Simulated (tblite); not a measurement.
Frequency calculation, with input and output: C4F6O3

C4F6O3 ((CF3CO)2O), SMILES O=C(OC(=O)C(F)(F)F)C(F)(F)F, computed with GFN2-xTB harmonic vibrations, gas phase (tblite 0.8.0).

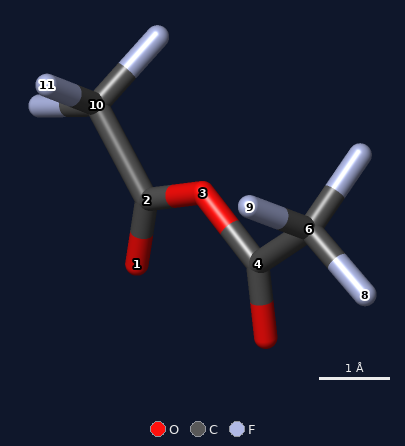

Fig. 1: The structure as given in the input (stick view, seen at a tilt; atoms are numbered from 1 in the order of the input).

Input
```
{"job": {"kind": "ir", "xc": "GFN2-xTB", "basis": "xTB"}, "charge": 0, "multiplicity": 1}
O     -1.192113    -1.573866    -1.209682
C     -1.123311    -0.638044    -0.497337
O      0.003770    -0.028265    -0.024719
C      1.258361    -0.455626    -0.355060
O      1.552540    -1.349920    -1.063302
C      2.265821     0.477574     0.389620
F      2.091671     1.747459     0.022964
F      3.516982     0.133097     0.115889
F      2.090141     0.403266     1.709019
C     -2.342999     0.142474     0.089515
F     -2.321861     0.118716     1.422283
F     -2.317879     1.417488    -0.298819
F     -3.485512    -0.393866    -0.318100
```

The first line tells a small driver script what to run in tblite; the rest is the geometry in Å.

Launch command:
```bash
OMP_NUM_THREADS=2 python <driver script> task.json out
```

Output
```
mode    cm-1     km/mol
  1      16.4      0.00
  2      24.0      0.03
  3      32.2      0.00
  4      68.4      1.20
  5      85.9      7.24
  6     156.5      7.15
  7     194.5      0.00
  8     209.8      0.15
  9     250.0      7.04
 10     276.9      1.76
 11     315.6      0.48
 12     395.3     17.27
 13     401.9      6.70
 14     448.1      0.01
 15     457.8     43.32
 16     508.3      1.63
 17     533.3     37.44
 18     607.9     84.35
 19     677.0     23.69
 20     692.6      0.01
 21     728.0     45.24
 22     765.7      7.22
 23     886.5     74.58
 24     999.2      2.98
 25    1018.5    689.51
 26    1086.3      0.14
 27    1092.2    570.28
 28    1124.5    367.56
 29    1126.5    340.27
 30    1140.9    105.35
 31    1150.7     15.83
 32    1843.2    147.58
 33    1893.6    529.88
```

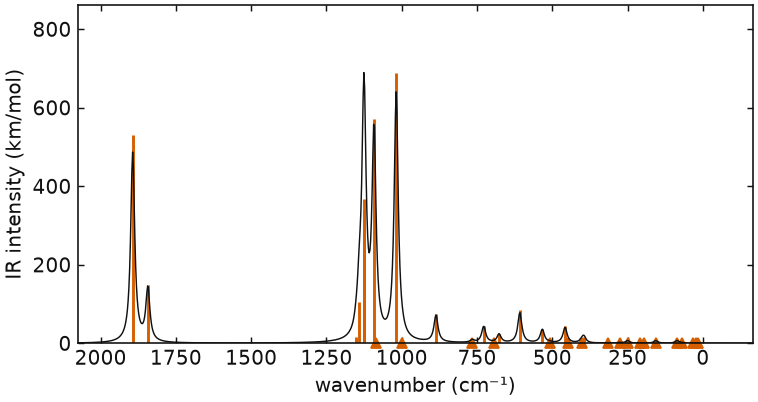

Fig. 2: Harmonic infrared spectrum, unscaled: sticks (degenerate modes added up, dark ones marked on the axis) with a Lorentzian envelope of 16 cm⁻¹ full width, scaled to the tallest stick. 33 modes from 16 to 1894 cm⁻¹, none imaginary. The strongest line is at 1018 cm⁻¹ (690 km/mol).

Results in brief

```tsv
quantity	value
outcome	converged
total energy	−1336.8126 eV
zero-point energy	30.3190 kcal/mol
hardware	2 CPU threads, shared host
peak memory	0.18 GiB
```

Timing: the GFN2-xTB harmonic vibrations run behind this (13 atoms in its input) took 0.44 s of wall time on 2 threads of Intel Xeon Platinum 8488C. The machine was shared, so the time is rough.
